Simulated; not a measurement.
**Single-point calculation of Co (part 1 of 2)**

- system: Co (slab, 8 atoms in the cell)
- method: DFT, PBE, norm-conserving pseudopotentials, the program's default files, scalar-relativistic, spin-polarised

It belongs to a series of runs on one base structure; here: norm-conserving files. Figures and captions count atoms from 1; the log counts them from 0 in places.

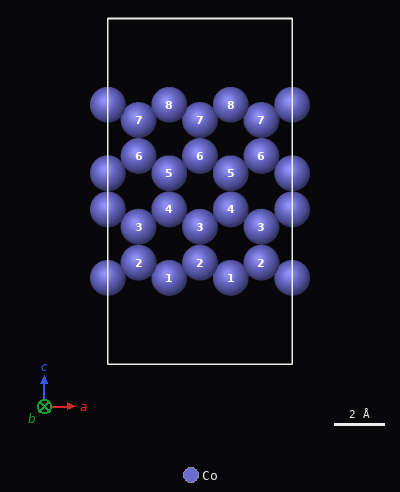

The structure (spheres-only view of the 3 × 1 repeat of the cell, with the vacuum cut short, along the b axis; atoms are numbered from 1 in the order of the input).

### Input file
```yaml
crystal:
  lattice:
    - [2.4930397862, 0.0, 0.0]
    - [0.0, 4.0369295127, 0.0]
    - [0.0, 0.0, 23.1968]
  atoms:
    - { symbol: Co, position: [0.0, 0.75, 0.3485570257], spin: 1.7 }
    - { symbol: Co, position: [0.5, 0.25, 0.3752413335], spin: 1.7 }
    - { symbol: Co, position: [0.5, 0.75, 0.4381163043], spin: 1.7 }
    - { symbol: Co, position: [0.0, 0.25, 0.4683651691], spin: 1.7 }
    - { symbol: Co, position: [0.0, 0.75, 0.5316348798], spin: 1.7 }
    - { symbol: Co, position: [0.5, 0.25, 0.5618837319], spin: 1.7 }
    - { symbol: Co, position: [0.5, 0.75, 0.6247586302], spin: 1.7 }
    - { symbol: Co, position: [0.0, 0.25, 0.6514429256], spin: 1.7 }
magnetization:
  spin_polarized: true
kpoints:
  mp_grid: { grid: [15, 9, 1] }
scf:
  occupations: { method: fermi_dirac, width: 0.1 }
hamiltonian:
  xc: pbe
  pseudopotentials: { kind: nc }
output:
  forces: true
  stress: true
  eigenvalues: true
efield:
  axis: 3
  amplitude: 0
  dipole_correction: true
```

Machine: 4 threads of Arm Neoverse V1, 24 GiB of memory available, shared host.

Launch command:
```bash
dft run input.yaml --threads 4 --pin off --max-ram 12288MiB --backend cpu --events-out ev --progress --plain --runs-dir out
```

### What the program printed
```
Engine: dft, aarch64-unknown-linux-gnu
Pseudopotentials: kind: nc
Pseudopotential: Co, nc, valence charge 17, recommended cutoff 1306.14654 eV (normal), Co.nc.paw (PseudoDojo's, or run here from an input of PseudoDojo's: the run reads no file of this project's for it)
Functional definition: PBE
  parameter kappa = 0.804
  parameter beta = 0.06672455060314922
  exchange = pbe_x(kappa = kappa, mu = beta*pi^2/3)
  correlation = pbe_c(beta = beta)
Crystal: 8 atoms, lattice volume = 233.458 Å³
Basis set: ecut = 1306.14654 eV, 25005 PW (Γ), exchange–correlation on 60×96×576 points (8 copies of the dense FFT grid, shifted against one another)
Bands: 90, of which v1, the nominal top of the filled ones, is band 68 counted from 1 (67 counted from 0)
Symmetry: 4 space group operations
k-points: 40 of 135
Non-local potential: Co, projectors of the file, l = 0: 2, l = 1: 2, l = 2: 2
Initial density: superposition of atomic densities (neutral atoms: chi_scale 0, normalization atom)
Starting moments: Σ|m| = 13.6 μB on 8 of 8 sites
Initial wavefunctions: pseudopotential atomic-orbital guess
Functional: x = pbe(κ = 0.804, μ = 0.2195149727645171), c = pbe(β = 0.06672455060314922)
SCF iter   1: F=—  HF=-33313.935860 eV  |F-HF|=—  |Δ(HF+E_count)|=         —  Δρ=5.49e-2 (↑4.53e-2 ↓5.49e-2)  dr2=4.22e1  dr2_m=4.13e0  M=12.840 μB ∫|m|=13.081 μB  β_m=0.30  ethr=3.10e-3  p=-0.000 e·Å  D=-1.93e-13 V/Å  ΔV_dip=0.00 eV  dr2_dipole=1.77e-8  V_vac-E_F(+/−)=9.23/9.23 eV  ⟨swp⟩=10.8  Hψ=41095  notcnv=0  defer=193
efield: sawtooth ramp at fractional position 0.9500 (placed from the atoms, in the widest stretch of the axis that holds none; the zero of the levels goes with the place), width 0.1000; the density the first Hamiltonian is built on has a dipole p = -0.000 e·Å; the dipole correction subtracts the counter field D = -1.93e-13 V/Å, which shifts the + side's vacuum level by +0.00 eV against the − side's; the planar-averaged density in the ramp window peaks in size at 4.1e-8 e/Å³
preconditioner: auto → LDOS  [metal: Δε(μ)=0.005 eV  Ē_g=7.632 eV  σ=0.100 eV  W_gap=0.01  n_scr=48 (ndim 8)  ℏωp=20.6 eV  f_vac=0.566  D(μ)=9.06/eV (n_scr^D=62)]
spin=Collinear: LDOS preconditioning applied to the charge; magnetization (m = ρ↑ − ρ↓) channel mixes plain (no charge-response kernel on spin).
SCF iter   2: F=—  HF=-33312.794857 eV  |F-HF|=—  |Δ(HF+E_count)|=    1.14e0  Δρ=3.76e-2 (↑3.30e-2 ↓3.76e-2)  dr2=2.19e1  dr2_m=2.01e0  M=12.982 μB ∫|m|=13.367 μB  β_m=0.30  ethr=3.10e-3  p=0.000 e·Å  D=3.57e-6 V/Å  ΔV_dip=-0.00 eV  dr2_dipole=3.14e-8  V_vac-E_F(+/−)=7.69/7.69 eV  ⟨swp⟩=2.0  Hψ=8831  notcnv=0  defer=498  κ⁻¹=1.0e0(r=1)
SCF iter   3: F=—  HF=-33311.864112 eV  |F-HF|=—  |Δ(HF+E_count)|=   9.31e-1  Δρ=2.72e-2 (↑2.24e-2 ↓2.72e-2)  dr2=2.58e0  dr2_m=1.15e0  M=13.180 μB ∫|m|=13.726 μB  β_m=0.30  ethr=3.10e-3  p=0.000 e·Å  D=1.12e-5 V/Å  ΔV_dip=-0.00 eV  dr2_dipole=8.05e-8  V_vac-E_F(+/−)=3.78/3.78 eV  ⟨swp⟩=4.0  Hψ=16996  notcnv=0  defer=526  κ⁻¹=4.7e-4(r=2)
SCF iter   4: F=—  HF=-33311.878587 eV  |F-HF|=—  |Δ(HF+E_count)|=   1.45e-2  Δρ=1.84e-2 (↑1.71e-2 ↓1.84e-2)  dr2=3.47e-1  dr2_m=6.14e-1  M=13.278 μB ∫|m|=13.958 μB  β_m=1.00  ethr=1.89e-3  p=0.000 e·Å  D=8.14e-6 V/Å  ΔV_dip=-0.00 eV  dr2_dipole=4.58e-8  V_vac-E_F(+/−)=4.50/4.51 eV  ⟨swp⟩=2.3  Hψ=7854  notcnv=0  defer=492  κ⁻¹=2.3e-4(r=3)
SCF iter   5: F=—  HF=-33312.092955 eV  |F-HF|=—  |Δ(HF+E_count)|=   2.14e-1  Δρ=8.38e-3 (↑5.78e-3 ↓8.38e-3)  dr2=2.55e-1  dr2_m=7.63e-2  M=13.496 μB ∫|m|=14.614 μB  β_m=1.00  ethr=2.55e-4  p=0.000 e·Å  D=5.81e-6 V/Å  ΔV_dip=-0.00 eV  dr2_dipole=1.91e-8  V_vac-E_F(+/−)=4.62/4.62 eV  ⟨swp⟩=2.0  Hψ=10920  notcnv=0  defer=493  κ⁻¹=9.0e-5(r=4)
SCF iter   6: F=—  HF=-33312.122618 eV  |F-HF|=—  |Δ(HF+E_count)|=   2.97e-2  Δρ=5.00e-3 (↑3.73e-3 ↓5.00e-3)  dr2=2.47e-1  dr2_m=1.11e-2  M=13.586 μB ∫|m|=14.852 μB  β_m=1.00  ethr=1.87e-4  p=0.000 e·Å  D=5.19e-6 V/Å  ΔV_dip=-0.00 eV  dr2_dipole=9.20e-9  V_vac-E_F(+/−)=4.62/4.62 eV  ⟨swp⟩=1.1  Hψ=7782  notcnv=0  defer=487  κ⁻¹=1.3e-5(r=5)
SCF iter   7: F=—  HF=-33312.172573 eV  |F-HF|=—  |Δ(HF+E_count)|=   5.00e-2  Δρ=1.15e-2 (↑3.18e-3 ↓1.15e-2)  dr2=1.18e0  dr2_m=8.80e-2  M=13.564 μB ∫|m|=14.905 μB  β_m=0.30  ethr=1.81e-4  p=0.000 e·Å  D=2.14e-7 V/Å  ΔV_dip=-0.00 eV  dr2_dipole=2.39e-10  V_vac-E_F(+/−)=5.29/5.29 eV  ⟨swp⟩=2.7  Hψ=10274  notcnv=0  defer=495  κ⁻¹=3.8e-6(r=6)
SCF iter   8: F=—  HF=-33312.136329 eV  |F-HF|=—  |Δ(HF+E_count)|=   3.62e-2  Δρ=7.35e-3 (↑1.62e-3 ↓7.35e-3)  dr2=3.64e-1  dr2_m=3.24e-2  M=13.593 μB ∫|m|=14.948 μB  β_m=0.30  ethr=1.81e-4  p=0.000 e·Å  D=1.46e-7 V/Å  ΔV_dip=-0.00 eV  dr2_dipole=7.84e-10  V_vac-E_F(+/−)=4.95/4.95 eV  ⟨swp⟩=1.9  Hψ=7533  notcnv=0  defer=495  κ⁻¹=2.1e-6(r=7)
SCF iter   9: F=—  HF=-33312.127285 eV  |F-HF|=—  |Δ(HF+E_count)|=   9.04e-3  Δρ=3.55e-3 (↑1.03e-3 ↓3.55e-3)  dr2=4.79e-2  dr2_m=6.79e-3  M=13.609 μB ∫|m|=14.971 μB  β_m=0.30  ethr=1.81e-4  p=0.000 e·Å  D=8.68e-7 V/Å  ΔV_dip=-0.00 eV  dr2_dipole=1.36e-9  V_vac-E_F(+/−)=4.80/4.80 eV  ⟨swp⟩=1.6  Hψ=7185  notcnv=0  defer=498  κ⁻¹=5.2e-7(r=8)
SCF iter  10: F=—  HF=-33312.129267 eV  |F-HF|=—  |Δ(HF+E_count)|=   1.98e-3  Δρ=4.21e-3 (↑1.89e-3 ↓4.21e-3)  dr2=7.09e-2  dr2_m=4.94e-3  M=13.612 μB ∫|m|=14.977 μB  β_m=1.20  ethr=3.52e-5  p=0.000 e·Å  D=1.02e-6 V/Å  ΔV_dip=-0.00 eV  dr2_dipole=1.20e-10  V_vac-E_F(+/−)=4.74/4.74 eV  ⟨swp⟩=1.7  Hψ=7501  notcnv=0  defer=504
Mixer restart at iter 10: flushing history
spin-set hold released at iteration 10 (site moments contracting): the magnetisation degrees of freedom join the quasi-Newton model from the next iteration; the mixer history was flushed
SCF iter  11: F=—  HF=-33312.128635 eV  |F-HF|=—  |Δ(HF+E_count)|=   6.32e-4  Δρ=2.97e-3 (↑2.33e-3 ↓2.97e-3)  dr2=7.98e-2  dr2_m=3.69e-4  M=13.626 μB ∫|m|=15.011 μB  β_m=0.42  ethr=3.52e-5  p=0.000 e·Å  D=8.10e-7 V/Å  ΔV_dip=-0.00 eV  dr2_dipole=2.96e-11  V_vac-E_F(+/−)=4.74/4.74 eV  ⟨swp⟩=1.6  Hψ=6966  notcnv=0  defer=520
density mixer auto → msr1: a metal under ldos (density of states about μ 2.77 of a free-electron gas's, 48 screened modes)
SCF iter  12: F=—  HF=-33312.126011 eV  |F-HF|=—  |Δ(HF+E_count)|=   2.62e-3  Δρ=1.70e-3 (↑1.70e-3 ↓1.18e-3)  dr2=2.08e-2  dr2_m=5.04e-4  M=13.627 μB ∫|m|=15.017 μB  β_m=0.59  ethr=3.52e-5  p=0.000 e·Å  D=6.11e-7 V/Å  ΔV_dip=-0.00 eV  dr2_dipole=2.84e-11  V_vac-E_F(+/−)=4.73/4.73 eV  ⟨swp⟩=1.7  Hψ=6941  notcnv=0  defer=525
SCF iter  13: F=—  HF=-33312.125904 eV  |F-HF|=—  |Δ(HF+E_count)|=   1.07e-4  Δρ=9.49e-4 (↑3.98e-4 ↓9.49e-4)  dr2=1.25e-3  dr2_m=6.84e-4  M=13.624 μB ∫|m|=15.012 μB  β_m=0.79  ethr=1.53e-5  p=0.000 e·Å  D=3.18e-7 V/Å  ΔV_dip=-0.00 eV  dr2_dipole=4.38e-14  V_vac-E_F(+/−)=4.73/4.73 eV  ⟨swp⟩=1.2  Hψ=6860  notcnv=0  defer=527
SCF iter  14: F=—  HF=-33312.126040 eV  |F-HF|=—  |Δ(HF+E_count)|=   1.36e-4  Δρ=1.46e-4 (↑1.31e-4 ↓1.46e-4)  dr2=6.96e-5  dr2_m=2.33e-5  M=13.629 μB ∫|m|=15.027 μB  β_m=0.90  ethr=9.20e-7  p=0.000 e·Å  D=9.23e-8 V/Å  ΔV_dip=-0.00 eV  dr2_dipole=3.40e-11  V_vac-E_F(+/−)=4.73/4.73 eV  ⟨swp⟩=2.3  Hψ=10282  notcnv=0  defer=531
SCF iter  15: F=—  HF=-33312.127059 eV  |F-HF|=—  |Δ(HF+E_count)|=   1.02e-3  Δρ=8.98e-5 (↑2.00e-5 ↓8.98e-5)  dr2=1.97e-5  dr2_m=5.84e-6  M=13.630 μB ∫|m|=15.030 μB  β_m=0.95  ethr=5.12e-8  p=0.000 e·Å  D=5.74e-8 V/Å  ΔV_dip=-0.00 eV  dr2_dipole=3.61e-13  V_vac-E_F(+/−)=4.73/4.73 eV  ⟨swp⟩=2.2  Hψ=10500  notcnv=0  defer=535
SCF iter  16: F=—  HF=-33312.127060 eV  |F-HF|=—  |Δ(HF+E_count)|=   6.67e-7  Δρ=1.41e-5 (↑1.37e-5 ↓1.41e-5)  dr2=9.09e-7  dr2_m=1.33e-7  M=13.630 μB ∫|m|=15.031 μB  β_m=0.92  ethr=1.45e-8  p=0.000 e·Å  D=4.60e-8 V/Å  ΔV_dip=-0.00 eV  dr2_dipole=4.18e-12  V_vac-E_F(+/−)=4.73/4.73 eV  ⟨swp⟩=1.9  Hψ=9086  notcnv=0  defer=535
SCF iter  17: F=—  HF=-33312.127060 eV  |F-HF|=—  |Δ(HF+E_count)|=   3.42e-7  Δρ=1.16e-5 (↑4.66e-6 ↓1.16e-5)  dr2=1.78e-7  dr2_m=1.25e-7  M=13.630 μB ∫|m|=15.031 μB  β_m=0.96  ethr=6.69e-10  p=0.000 e·Å  D=2.77e-8 V/Å  ΔV_dip=-0.00 eV  dr2_dipole=2.79e-12  V_vac-E_F(+/−)=4.73/4.73 eV  ⟨swp⟩=2.5  Hψ=11824  notcnv=0  defer=535
iter 18 met the thresholds in force, and the SCF goes on: an eigenvalue changes by 2.46 meV, over its tolerance of 0.50 meV (output.eigenvalues, Limitations)
SCF iter  18: F=-33312.127060 eV  HF=-33312.127060 eV  |F-HF|=1.11e-8  |Δ(HF+E_count)|=   1.00e-7  Δρ=3.69e-6 (↑1.07e-6 ↓3.69e-6)  dr2=1.80e-8  dr2_m=9.39e-9  M=13.630 μB ∫|m|=15.031 μB  β_m=0.98  ethr=7.35e-11  p=0.000 e·Å  D=2.25e-8 V/Å  ΔV_dip=-0.00 eV  dr2_dipole=6.34e-14  V_vac-E_F(+/−)=4.73/4.73 eV  ⟨swp⟩=17.8  Hψ=39293  notcnv=0
iter 19 met the thresholds in force, and the SCF goes on: an eigenvalue changes by 1.67 meV, over its tolerance of 0.50 meV (output.eigenvalues, Limitations)
SCF iter  19: F=-33312.127060 eV  HF=-33312.127060 eV  |F-HF|=3.20e-10  |Δ(HF+E_count)|=   2.60e-9  Δρ=9.20e-7 (↑2.78e-7 ↓9.20e-7)  dr2=5.74e-10  dr2_m=5.73e-10  M=13.630 μB ∫|m|=15.031 μB  β_m=1.00  ethr=1.33e-11  p=0.000 e·Å  D=1.90e-8 V/Å  ΔV_dip=-0.00 eV  dr2_dipole=2.02e-13  V_vac-E_F(+/−)=4.73/4.73 eV  ⟨swp⟩=4.7  Hψ=23594  notcnv=0
Mixer restart at iter 19: flushing history
SCF iter  20: F=-33312.127060 eV  HF=-33312.127060 eV  |F-HF|=1.37e-7  |Δ(HF+E_count)|=   7.13e-9  Δρ=5.65e-6 (↑1.27e-6 ↓5.65e-6)  dr2=1.40e-7  dr2_m=1.07e-8  M=13.630 μB ∫|m|=15.031 μB  β_m=1.00  ethr=1.00e-12  p=0.000 e·Å  D=5.78e-7 V/Å  ΔV_dip=-0.00 eV  dr2_dipole=4.12e-9  V_vac-E_F(+/−)=4.73/4.73 eV  ⟨swp⟩=3.0  Hψ=13884  notcnv=0  κ⁻¹=1.0e0(r=1)
SCF iter  21: F=-33312.127059 eV  HF=-33312.127060 eV  |F-HF|=5.69e-7  |Δ(HF+E_count)|=   1.78e-9  Δρ=3.87e-6 (↑5.79e-7 ↓3.87e-6)  dr2=4.07e-7  dr2_m=6.12e-9  M=13.630 μB ∫|m|=15.031 μB  β_m=1.00  ethr=1.00e-12  p=-0.000 e·Å  D=-3.42e-6 V/Å  ΔV_dip=0.00 eV  dr2_dipole=1.66e-7  V_vac-E_F(+/−)=4.73/4.73 eV  ⟨swp⟩=3.0  Hψ=13586  notcnv=0  κ⁻¹=8.3e-2(r=2)
SCF iter  22: F=-33312.127060 eV  HF=-33312.127060 eV  |F-HF|=7.63e-8  |Δ(HF+E_count)|=   3.41e-9  Δρ=1.83e-6 (↑3.06e-7 ↓1.83e-6)  dr2=5.92e-8  dr2_m=1.39e-9  M=13.630 μB ∫|m|=15.031 μB  ethr=1.00e-12  p=0.000 e·Å  D=1.14e-6 V/Å  ΔV_dip=-0.00 eV  dr2_dipole=1.83e-8  V_vac-E_F(+/−)=4.73/4.73 eV  ⟨swp⟩=4.2  Hψ=20169  notcnv=0
SCF 1 converged in 22 iterations: F = -33312.127060 eV  dr2 = 5.92e-8
```

Time and hardware: the run behind this (8 atoms in its input) took 8.1 min of wall time on 4 threads of Arm Neoverse V1. The machine was shared with other jobs. The program was a development build.
